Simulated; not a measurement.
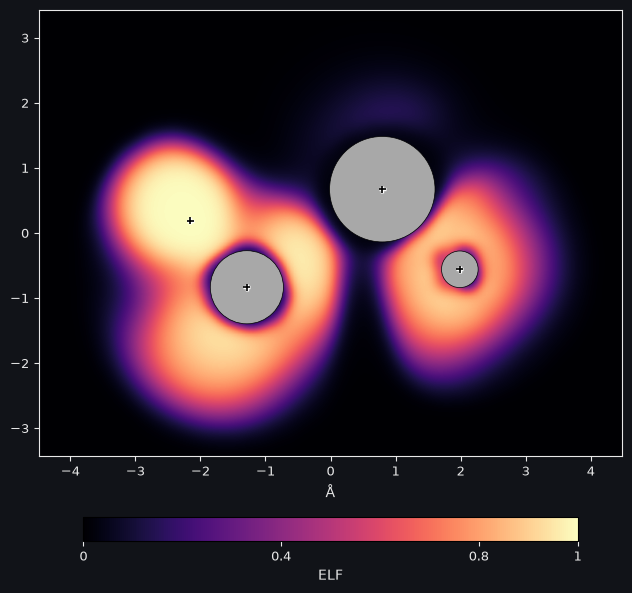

The electron localisation function on a plane through atoms (crosses mark nuclei in the plane; grey discs cover the cores).

Level of theory: RKS PBE0-D4/def2-TZVPP.

Candidates:
A. CH6Si···H···HSe
B. CH9N2Si···H
C. AlH5O2S

> Which system is this?

Candidate C: AlH5O2S on the plane of atoms S2, Al1 and O3, which holds Al, S, O and H. Al–O (1.71 Å): the ELF peaks at about 0.85 in the valence shell of O, 0.6 Å from its nucleus, and is about 0.45 at the midpoint. Al–S (2.57 Å): the ELF peaks at about 0.95 in the valence shell of S, 1.0 Å from its nucleus, and is about 0.90 at the midpoint.

Cost: 3 timed runs behind this (PBE0-D4/def2-TZVPP; inputs of 9 to 14 atoms) needed 1.8 to 2.9 s of wall time each, on 4 to 8 threads of Arm Neoverse V1 or Arm Neoverse V2. The hosts were shared, and the program was a development build.
